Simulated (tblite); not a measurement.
## C$_{4}$H$_{8}$GeO: geometry relaxation (part 1 of 4)

The run: geometry relaxation of C$_{4}$H$_{8}$GeO, SMILES CC#[C][GeH2][O]C. Method and program: GFN2-xTB geometry optimisation, gas phase (tblite 0.8.0).

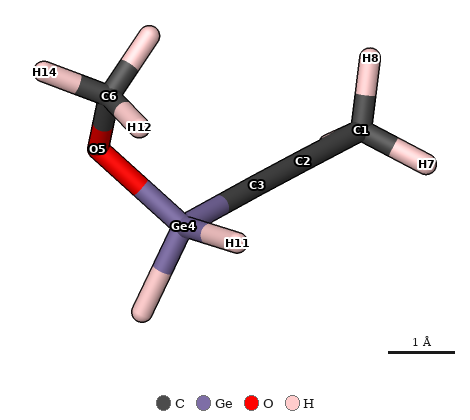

Figure 1. The structure as given in the input (stick view, seen at a tilt; atoms are numbered from 1 in the order of the input). Sticks mark near contacts. Bond lengths as drawn: C–C 1.20 to 1.48 Å, C–Ge 1.91 Å, C–H 1.09 to 1.14 Å, C–O 1.39 Å, Ge–H 1.54 to 1.57 Å and Ge–O 1.77 Å.

**The input**
```
{"job": {"kind": "relax", "xc": "GFN2-xTB", "basis": "xTB"}, "charge": 0, "multiplicity": 1}
C      3.298800     0.148100     0.666900
C      1.948900     0.410300     0.112000
C      0.856600     0.602700    -0.346200
Ge    -0.875100     0.933400    -1.086300
O     -2.032300     1.056600     0.247200
C     -2.829300    -0.075100     0.399500
H      3.986400    -0.255500    -0.122700
H      3.190100    -0.585000     1.495300
H      3.708900     1.105400     1.053000
H     -0.797100     2.306800    -1.777400
H     -1.262400    -0.169000    -2.131200
H     -3.104500    -0.584600    -0.523200
H     -2.324400    -0.834600     1.075500
H     -3.765300     0.220200     0.915500
```

The first line tells a small driver script what to run in tblite; the rest is the geometry in Å.

Run on 1 CPU thread, shared host.

Launched with:
```bash
OMP_NUM_THREADS=1 python <driver script> task.json out
```

**What the program printed**
```
step      E/eV     max force
  0    -505.10310    1.990
  1    -505.17784    2.981
  2    -505.24871    1.312
  3    -505.28196    0.508
  4    -505.30116    0.375
  5    -505.31146    0.312
  6    -505.31929    0.267
  7    -505.32469    0.221
  8    -505.33047    0.203
  9    -505.33535    0.185
 10    -505.33902    0.152
 11    -505.34156    0.129
 12    -505.34401    0.161
 13    -505.34693    0.175
 14    -505.35022    0.132
 15    -505.35348    0.131
 16    -505.35637    0.126
 17    -505.35894    0.124
 18    -505.36157    0.153
 19    -505.36464    0.203
 20    -505.36754    0.166
 21    -505.36955    0.092
 22    -505.37105    0.088
 23    -505.37248    0.144
 24    -505.37410    0.181
 25    -505.37585    0.149
 26    -505.37720    0.088
 27    -505.37804    0.060
 28    -505.37856    0.056
 29    -505.37896    0.049
 30    -505.37938    0.059
 31    -505.37987    0.060
 32    -505.38049    0.075
 33    -505.38127    0.093
 34    -505.38208    0.069
 35    -505.38276    0.068
 36    -505.38330    0.065
 37    -505.38385    0.092
 38    -505.38453    0.102
 39    -505.38531    0.074
 40    -505.38600    0.066
 41    -505.38658    0.091
 42    -505.38718    0.116
 43    -505.38803    0.127
 44    -505.38907    0.086
 45    -505.38960    0.065
 46    -505.39019    0.063
 47    -505.39105    0.085
 48    -505.39185    0.093
 49    -505.39238    0.055
 50    -505.39264    0.060
 51    -505.39292    0.061
 52    -505.39348    0.091
 53    -505.39441    0.136
 54    -505.39553    0.138
 55    -505.39641    0.079
 56    -505.39699    0.117
 57    -505.39767    0.115
 58    -505.39862    0.118
 59    -505.39981    0.082
 60    -505.40046    0.055
 61    -505.40097    0.063
 62    -505.40169    0.099
 63    -505.40308    0.164
 64    -505.40514    0.192
 65    -505.40722    0.165
 66    -505.40828    0.152
 67    -505.40930    0.060
 68    -505.40968    0.046
 69    -505.41001    0.034
 70    -505.41016    0.048
 71    -505.41031    0.038
 72    -505.41044    0.029
 73    -505.41057    0.038
 74    -505.41068    0.027
 75    -505.41075    0.019
 76    -505.41078    0.010
```

**Trajectory as extended XYZ (Å, eV, eV/Å), 57 of the 77 frames kept, from step=0 to step=76**
```
14
Properties=species:S:1:pos:R:3:forces:R:3 step=0 energy=-505.10310
C     3.2988    0.1481    0.6669   -0.4870   0.1230  -0.2780
C     1.9489    0.4103    0.1120    1.6950  -0.4020   0.5410
C     0.8566    0.6027   -0.3462   -0.6880   0.0110  -0.3690
Ge   -0.8751    0.9334   -1.0863    0.7080   0.4960  -0.5860
O    -2.0323    1.0566    0.2472    0.0610  -0.1630  -0.7670
C    -2.8293   -0.0751    0.3995   -0.4960  -0.9380   1.6840
H     3.9864   -0.2555   -0.1227   -0.7090   0.3380   0.7070
H     3.1901   -0.5850    1.4953    0.2240   0.4830  -0.5380
H     3.7089    1.1054    1.0530   -0.1900  -0.6620  -0.1870
H    -0.7971    2.3068   -1.7774   -0.1440  -0.3200   0.2380
H    -1.2624   -0.1690   -2.1312    0.0390   0.3880   0.5540
H    -3.1045   -0.5846   -0.5232    0.0540   0.0470  -0.1310
H    -2.3244   -0.8346    1.0755   -0.4220   0.6250  -0.6510
H    -3.7653    0.2202    0.9155    0.3520  -0.0250  -0.2170
14
Properties=species:S:1:pos:R:3:forces:R:3 step=1 energy=-505.17784
C     3.2918    0.1498    0.6629    0.1050   0.0030   0.0840
C     1.9731    0.4045    0.1197   -2.4600   0.3610  -1.1790
C     0.8467    0.6029   -0.3514    2.7320  -0.5770   1.0450
Ge   -0.8650    0.9405   -1.0947    0.3850   0.3180  -0.4470
O    -2.0314    1.0542    0.2362   -0.1100  -0.4060  -0.5660
C    -2.8364   -0.0885    0.4235   -0.1570  -0.2990   0.2340
H     3.9762   -0.2507   -0.1126   -0.4490   0.1960   0.4190
H     3.1933   -0.5781    1.4876    0.1900   0.3030  -0.3330
H     3.7062    1.0959    1.0503   -0.0900  -0.4120  -0.0960
H    -0.7992    2.3022   -1.7740   -0.1290  -0.1770   0.1710
H    -1.2618   -0.1635   -2.1233    0.0490   0.3550   0.4870
H    -3.1037   -0.5840   -0.5250    0.0700   0.1060   0.2460
H    -2.3304   -0.8257    1.0662   -0.1080   0.1500  -0.1350
H    -3.7602    0.2198    0.9124   -0.0280   0.0790   0.0710
14
Properties=species:S:1:pos:R:3:forces:R:3 step=3 energy=-505.28196
C     3.2849    0.1521    0.6617   -0.1170   0.0400   0.0300
C     1.9672    0.4027    0.1118    0.2330  -0.0850   0.0060
C     0.8690    0.5956   -0.3459   -0.2140  -0.0150  -0.2160
Ge   -0.8460    0.9505   -1.1080    0.3240  -0.0170  -0.0040
O    -2.0342    1.0408    0.2148   -0.0280  -0.2650  -0.4330
C    -2.8439   -0.0986    0.4333    0.0230   0.1140  -0.2440
H     3.9599   -0.2438   -0.0983   -0.1170   0.0030  -0.0090
H     3.1997   -0.5674    1.4758    0.0620   0.0040   0.0070
H     3.7026    1.0815    1.0468    0.0020   0.0000   0.0300
H    -0.8039    2.2966   -1.7680   -0.0900   0.0710   0.0650
H    -1.2599   -0.1506   -2.1056    0.0640   0.2420   0.3230
H    -3.1017   -0.5810   -0.5174   -0.0640  -0.0740   0.1390
H    -2.3333   -0.8216    1.0622    0.0520  -0.1250   0.1540
H    -3.7610    0.2228    0.9146   -0.1290   0.1050   0.1540
14
Properties=species:S:1:pos:R:3:forces:R:3 step=4 energy=-505.30116
C     3.2804    0.1537    0.6624    0.0130   0.0050   0.0230
C     1.9701    0.4004    0.1093   -0.0980  -0.0070  -0.0850
C     0.8704    0.5932   -0.3494    0.0600  -0.0500  -0.1000
Ge   -0.8332    0.9525   -1.1113    0.1190  -0.0190   0.0290
O    -2.0359    1.0304    0.1988    0.0820  -0.0210  -0.3650
C    -2.8451   -0.0976    0.4278   -0.0250  -0.0380   0.2050
H     3.9530   -0.2421   -0.0950   -0.0240  -0.0380  -0.1010
H     3.2028   -0.5646    1.4730    0.0160  -0.0830   0.1130
H     3.7018    1.0780    1.0467    0.0210   0.1110   0.0620
H    -0.8073    2.2970   -1.7649   -0.0690   0.1160   0.0510
H    -1.2579   -0.1414   -2.0932    0.0640   0.1470   0.2050
H    -3.1027   -0.5819   -0.5115   -0.1590  -0.2090  -0.0840
H    -2.3322   -0.8244    1.0657   -0.0630   0.0290   0.0170
H    -3.7649    0.2263    0.9193    0.0630   0.0570   0.0300
14
Properties=species:S:1:pos:R:3:forces:R:3 step=5 energy=-505.31146
C     3.2775    0.1548    0.6633    0.0860  -0.0220   0.0280
C     1.9710    0.3986    0.1065   -0.1240   0.0120  -0.0550
C     0.8722    0.5908   -0.3536    0.1310  -0.0510  -0.0620
Ge   -0.8227    0.9538   -1.1133   -0.0350   0.0260   0.0170
O    -2.0356    1.0233    0.1818    0.0700   0.0790  -0.2280
C    -2.8467   -0.0978    0.4276   -0.0110  -0.1200   0.2240
H     3.9478   -0.2415   -0.0944    0.0220  -0.0490  -0.1270
H     3.2052   -0.5640    1.4729   -0.0120  -0.0980   0.1340
H     3.7015    1.0773    1.0476    0.0140   0.1350   0.0600
H    -0.8108    2.2992   -1.7618   -0.0510   0.1230   0.0530
H    -1.2554   -0.1327   -2.0813    0.0560   0.0450   0.0840
H    -3.1061   -0.5862   -0.5087   -0.1890  -0.2340  -0.0830
H    -2.3325   -0.8258    1.0684   -0.0980   0.1000  -0.0280
H    -3.7662    0.2297    0.9229    0.1410   0.0530  -0.0180
14
Properties=species:S:1:pos:R:3:forces:R:3 step=7 energy=-505.32469
C     3.2782    0.1549    0.6663    0.0930  -0.0390   0.0280
C     1.9721    0.3959    0.1032    0.0460  -0.0040   0.0680
C     0.8775    0.5857   -0.3640    0.1060  -0.0230  -0.0430
Ge   -0.8116    0.9582   -1.1158   -0.1080   0.1080  -0.0420
O    -2.0348    1.0161    0.1515   -0.1120   0.0230   0.0520
C    -2.8486   -0.1019    0.4292    0.0010  -0.0530  -0.0780
H     3.9423   -0.2430   -0.0996    0.0240  -0.0090  -0.0280
H     3.2078   -0.5672    1.4786   -0.0070  -0.0030   0.0280
H     3.7012    1.0822    1.0512   -0.0270   0.0090   0.0010
H    -0.8178    2.3083   -1.7547   -0.0260   0.0970   0.0660
H    -1.2495   -0.1208   -2.0636    0.0310  -0.1050  -0.1110
H    -3.1198   -0.6025   -0.5049   -0.1390  -0.1480   0.0880
H    -2.3360   -0.8241    1.0728   -0.0280   0.0840   0.0040
H    -3.7616    0.2378    0.9276    0.1460   0.0640  -0.0340
14
Properties=species:S:1:pos:R:3:forces:R:3 step=8 energy=-505.33047
C     3.2818    0.1536    0.6686    0.0290  -0.0250   0.0110
C     1.9739    0.3947    0.1038    0.1050  -0.0160   0.0970
C     0.8821    0.5830   -0.3703    0.0470   0.0050  -0.0460
Ge   -0.8109    0.9629   -1.1173   -0.0370   0.0730  -0.0540
O    -2.0373    1.0144    0.1398   -0.1670  -0.0300   0.1110
C    -2.8491   -0.1051    0.4279   -0.0090   0.0140  -0.1820
H     3.9414   -0.2444   -0.1038    0.0130   0.0170   0.0540
H     3.2083   -0.5696    1.4829    0.0210   0.0520  -0.0410
H     3.7005    1.0858    1.0533   -0.0310  -0.0780  -0.0280
H    -0.8217    2.3159   -1.7498   -0.0200   0.0870   0.0660
H    -1.2458   -0.1191   -2.0595    0.0270  -0.1180  -0.1550
H    -3.1307   -0.6150   -0.5013   -0.0840  -0.0830   0.1420
H    -2.3385   -0.8209    1.0750    0.0390   0.0320   0.0360
H    -3.7548    0.2432    0.9285    0.0670   0.0680  -0.0110
14
Properties=species:S:1:pos:R:3:forces:R:3 step=10 energy=-505.33902
C     3.2883    0.1506    0.6723   -0.0710   0.0050  -0.0230
C     1.9786    0.3925    0.1086    0.0180  -0.0110   0.0310
C     0.8930    0.5794   -0.3820   -0.0300   0.0500  -0.0270
Ge   -0.8108    0.9720   -1.1220    0.0620  -0.0610  -0.0290
O    -2.0486    1.0115    0.1260   -0.0680  -0.0290   0.0030
C    -2.8509   -0.1099    0.4211   -0.0330   0.0440  -0.0400
H     3.9414   -0.2458   -0.1071    0.0320   0.0230   0.1100
H     3.2108   -0.5709    1.4879    0.0570   0.0520  -0.0590
H     3.6985    1.0873    1.0551    0.0130  -0.1050  -0.0290
H    -0.8287    2.3329   -1.7386   -0.0150   0.0580   0.0610
H    -1.2383   -0.1221   -2.0618    0.0450  -0.0400  -0.1400
H    -3.1521   -0.6393   -0.4903   -0.0070  -0.0100   0.0850
H    -2.3403   -0.8137    1.0794    0.0900  -0.0160   0.0280
H    -3.7416    0.2551    0.9292   -0.0930   0.0390   0.0290
14
Properties=species:S:1:pos:R:3:forces:R:3 step=11 energy=-505.34156
C     3.2887    0.1497    0.6728   -0.0620   0.0070  -0.0240
C     1.9799    0.3917    0.1106   -0.0510  -0.0020  -0.0170
C     0.8966    0.5793   -0.3858   -0.0380   0.0550  -0.0120
Ge   -0.8096    0.9736   -1.1244    0.0400  -0.0850  -0.0210
O    -2.0538    1.0102    0.1220    0.0070  -0.0050  -0.0730
C    -2.8524   -0.1108    0.4189   -0.0340   0.0260   0.0800
H     3.9422   -0.2456   -0.1052    0.0500   0.0050   0.0760
H     3.2130   -0.5699    1.4878    0.0480   0.0090  -0.0180
H     3.6981    1.0850    1.0549    0.0360  -0.0500  -0.0080
H    -0.8312    2.3395   -1.7336   -0.0120   0.0290   0.0630
H    -1.2348   -0.1243   -2.0662    0.0570   0.0020  -0.1160
H    -3.1590   -0.6472   -0.4849    0.0030  -0.0020   0.0340
H    -2.3390   -0.8113    1.0811    0.0670   0.0000   0.0050
H    -3.7393    0.2596    0.9299   -0.1110   0.0110   0.0310
14
Properties=species:S:1:pos:R:3:forces:R:3 step=12 energy=-505.34401
C     3.2879    0.1490    0.6727   -0.0280   0.0030  -0.0140
C     1.9800    0.3909    0.1121   -0.0960   0.0050  -0.0550
C     0.8993    0.5804   -0.3894   -0.0360   0.0490   0.0050
Ge   -0.8077    0.9736   -1.1273   -0.0100  -0.0750  -0.0260
O    -2.0584    1.0087    0.1168    0.0580   0.0090  -0.1260
C    -2.8545   -0.1113    0.4185   -0.0270   0.0050   0.1590
H     3.9438   -0.2452   -0.1018    0.0610  -0.0150   0.0240
H     3.2159   -0.5688    1.4873    0.0260  -0.0370   0.0280
H     3.6984    1.0818    1.0545    0.0490   0.0170   0.0140
H    -0.8338    2.3459   -1.7275   -0.0080  -0.0120   0.0680
H    -1.2305   -0.1262   -2.0727    0.0680   0.0360  -0.0950
H    -3.1651   -0.6543   -0.4791    0.0070   0.0080   0.0040
H    -2.3364   -0.8090    1.0826    0.0310   0.0270  -0.0130
H    -3.7395    0.2640    0.9311   -0.0950  -0.0200   0.0270
14
Properties=species:S:1:pos:R:3:forces:R:3 step=14 energy=-505.35022
C     3.2847    0.1474    0.6724    0.0670  -0.0080   0.0270
C     1.9770    0.3886    0.1130   -0.0510   0.0000  -0.0760
C     0.9027    0.5862   -0.3990   -0.0150   0.0130   0.0470
Ge   -0.8041    0.9700   -1.1374   -0.1120   0.0040  -0.0580
O    -2.0681    1.0038    0.0952    0.0460  -0.0140  -0.1210
C    -2.8615   -0.1114    0.4241    0.0060  -0.0170   0.1150
H     3.9512   -0.2454   -0.0920    0.0270  -0.0380  -0.0700
H     3.2248   -0.5683    1.4878   -0.0430  -0.0800   0.0700
H     3.7021    1.0750    1.0545    0.0220   0.1090   0.0340
H    -0.8411    2.3608   -1.7070   -0.0010  -0.1040   0.0640
H    -1.2144   -0.1282   -2.0955    0.0780   0.0810  -0.0690
H    -3.1805   -0.6714   -0.4618    0.0160   0.0480   0.0140
H    -2.3278   -0.8015    1.0869   -0.0500   0.0790   0.0030
H    -3.7457    0.2739    0.9365    0.0100  -0.0730   0.0200
14
Properties=species:S:1:pos:R:3:forces:R:3 step=15 energy=-505.35348
C     3.2841    0.1464    0.6729    0.0820  -0.0080   0.0370
C     1.9749    0.3871    0.1119    0.0300  -0.0090  -0.0520
C     0.9031    0.5901   -0.4036   -0.0060  -0.0100   0.0620
Ge   -0.8045    0.9677   -1.1445   -0.0990   0.0320  -0.0520
O    -2.0727    1.0003    0.0798   -0.0140  -0.0350  -0.0620
C    -2.8652   -0.1112    0.4292    0.0220  -0.0070   0.0090
H     3.9562   -0.2464   -0.0880   -0.0170  -0.0300  -0.0760
H     3.2289   -0.5699    1.4896   -0.0710  -0.0530   0.0410
H     3.7048    1.0737    1.0553   -0.0160   0.0930   0.0230
H    -0.8453    2.3665   -1.6937   -0.0020  -0.1180   0.0450
H    -1.2032   -0.1271   -2.1102    0.0720   0.0810  -0.0730
H    -3.1885   -0.6796   -0.4512    0.0170   0.0580   0.0340
H    -2.3237   -0.7957    1.0899   -0.0630   0.0810   0.0400
H    -3.7496    0.2777    0.9404    0.0640  -0.0750   0.0240
14
Properties=species:S:1:pos:R:3:forces:R:3 step=16 energy=-505.35637
C     3.2851    0.1454    0.6740    0.0570  -0.0030   0.0280
C     1.9738    0.3855    0.1100    0.1000  -0.0150  -0.0200
C     0.9031    0.5933   -0.4066   -0.0010  -0.0280   0.0690
Ge   -0.8064    0.9660   -1.1516   -0.0320   0.0260  -0.0190
O    -2.0770    0.9965    0.0650   -0.0690  -0.0370   0.0000
C    -2.8680   -0.1110    0.4336    0.0280   0.0070  -0.0840
H     3.9602   -0.2479   -0.0860   -0.0550  -0.0130  -0.0530
H     3.2311   -0.5723    1.4920   -0.0810  -0.0070  -0.0040
H     3.7068    1.0743    1.0564   -0.0510   0.0430   0.0040
H    -0.8490    2.3695   -1.6812   -0.0060  -0.0930   0.0160
H    -1.1919   -0.1245   -2.1246    0.0610   0.0690  -0.0860
H    -3.1953   -0.6857   -0.4413    0.0110   0.0450   0.0370
H    -2.3212   -0.7893    1.0936   -0.0480   0.0600   0.0790
H    -3.7518    0.2796    0.9445    0.0870  -0.0560   0.0320
14
Properties=species:S:1:pos:R:3:forces:R:3 step=18 energy=-505.36157
C     3.2894    0.1435    0.6771   -0.0390   0.0110  -0.0240
C     1.9767    0.3822    0.1051    0.0990  -0.0020   0.0130
C     0.9045    0.5966   -0.4079   -0.0020  -0.0530   0.0670
Ge   -0.8093    0.9638   -1.1638    0.1220  -0.0440   0.0810
O    -2.0886    0.9886    0.0374   -0.0770   0.0190   0.0450
C    -2.8716   -0.1111    0.4379    0.0170   0.0060  -0.0890
H     3.9636   -0.2512   -0.0854   -0.0680   0.0150   0.0120
H     3.2302   -0.5765    1.4960   -0.0620   0.0630  -0.0660
H     3.7070    1.0775    1.0587   -0.0700  -0.0500  -0.0200
H    -0.8566    2.3713   -1.6584   -0.0100   0.0050  -0.0450
H    -1.1680   -0.1155   -2.1550    0.0400   0.0460  -0.0990
H    -3.2083   -0.6965   -0.4227   -0.0070  -0.0280  -0.0110
H    -2.3196   -0.7741    1.1051    0.0110   0.0040   0.0940
H    -3.7501    0.2809    0.9537    0.0480   0.0080   0.0420
14
Properties=species:S:1:pos:R:3:forces:R:3 step=19 energy=-505.36464
C     3.2916    0.1424    0.6786   -0.0740   0.0140  -0.0500
C     1.9807    0.3800    0.1019    0.0340   0.0150   0.0150
C     0.9067    0.5970   -0.4069   -0.0120  -0.0640   0.0580
Ge   -0.8080    0.9616   -1.1699    0.1530  -0.0650   0.1160
O    -2.0986    0.9840    0.0194   -0.0340   0.0440   0.0290
C    -2.8737   -0.1116    0.4390    0.0060  -0.0080  -0.0140
H     3.9639   -0.2531   -0.0849   -0.0410   0.0170   0.0290
H     3.2279   -0.5778    1.4970   -0.0470   0.0690  -0.0670
H     3.7051    1.0785    1.0598   -0.0540  -0.0670  -0.0200
H    -0.8621    2.3730   -1.6440   -0.0040   0.0390  -0.0680
H    -1.1506   -0.1081   -2.1779    0.0360   0.0470  -0.0830
H    -3.2180   -0.7054   -0.4106   -0.0090  -0.0680  -0.0360
H    -2.3186   -0.7633    1.1153    0.0380  -0.0150   0.0570
H    -3.7469    0.2823    0.9610    0.0090   0.0410   0.0330
14
Properties=species:S:1:pos:R:3:forces:R:3 step=20 energy=-505.36754
C     3.2926    0.1415    0.6792   -0.0730   0.0110  -0.0580
C     1.9852    0.3780    0.0986   -0.0410   0.0290   0.0140
C     0.9088    0.5961   -0.4045   -0.0340  -0.0710   0.0420
Ge   -0.8040    0.9582   -1.1746    0.1160  -0.0480   0.1090
O    -2.1098    0.9797    0.0005    0.0150   0.0400   0.0070
C    -2.8759   -0.1124    0.4405   -0.0050  -0.0200   0.0630
H     3.9634   -0.2547   -0.0837    0.0000   0.0100   0.0220
H     3.2247   -0.5778    1.4969   -0.0370   0.0490  -0.0430
H     3.7022    1.0781    1.0606   -0.0260  -0.0510  -0.0110
H    -0.8681    2.3753   -1.6298    0.0100   0.0400  -0.0770
H    -1.1313   -0.0991   -2.2039    0.0390   0.0590  -0.0470
H    -3.2282   -0.7160   -0.3981    0.0000  -0.0890  -0.0310
H    -2.3168   -0.7520    1.1268    0.0520  -0.0200  -0.0020
H    -3.7435    0.2845    0.9693   -0.0180   0.0620   0.0110
14
Properties=species:S:1:pos:R:3:forces:R:3 step=22 energy=-505.37105
C     3.2901    0.1416    0.6768   -0.0020  -0.0030  -0.0190
C     1.9880    0.3779    0.0958   -0.0790   0.0230   0.0170
C     0.9071    0.5908   -0.3970   -0.0610  -0.0620   0.0140
Ge   -0.7956    0.9529   -1.1730   -0.0540   0.0360   0.0040
O    -2.1186    0.9772   -0.0135    0.0460  -0.0080  -0.0020
C    -2.8773   -0.1136    0.4440   -0.0090  -0.0210   0.0660
H     3.9620   -0.2556   -0.0822    0.0410  -0.0070  -0.0160
H     3.2176   -0.5750    1.4936   -0.0290  -0.0090   0.0110
H     3.6975    1.0758    1.0606    0.0140   0.0110   0.0040
H    -0.8716    2.3748   -1.6231    0.0370  -0.0030  -0.0530
H    -1.1118   -0.0857   -2.2302    0.0470   0.0680   0.0140
H    -3.2338   -0.7260   -0.3887    0.0160  -0.0660   0.0350
H    -2.3129   -0.7430    1.1375    0.0450  -0.0130  -0.0520
H    -3.7413    0.2875    0.9774   -0.0120   0.0520  -0.0230
14
Properties=species:S:1:pos:R:3:forces:R:3 step=23 energy=-505.37248
C     3.2884    0.1418    0.6748    0.0240  -0.0060   0.0070
C     1.9868    0.3791    0.0958   -0.0520   0.0090   0.0190
C     0.9037    0.5866   -0.3931   -0.0570  -0.0520   0.0100
Ge   -0.7937    0.9518   -1.1703   -0.1130   0.0700  -0.0550
O    -2.1190    0.9772   -0.0143    0.0240  -0.0360   0.0080
C    -2.8773   -0.1142    0.4462    0.0000  -0.0120   0.0170
H     3.9621   -0.2558   -0.0823    0.0300  -0.0070  -0.0200
H     3.2137   -0.5736    1.4920   -0.0220  -0.0240   0.0190
H     3.6960    1.0749    1.0603    0.0200   0.0250   0.0030
H    -0.8706    2.3735   -1.6257    0.0440  -0.0170  -0.0340
H    -1.1063   -0.0796   -2.2361    0.0440   0.0590   0.0280
H    -3.2329   -0.7292   -0.3869    0.0210  -0.0350   0.0720
H    -2.3103   -0.7422    1.1387    0.0320  -0.0060  -0.0440
H    -3.7413    0.2893    0.9788    0.0050   0.0310  -0.0290
```

The GFN2-xTB geometry optimisation behind this (14 atoms in its input) took 0.32 s (wall time) on one thread of Arm Neoverse V2, with a peak memory of 0.18 GiB. The machine was shared, so the time is rough.
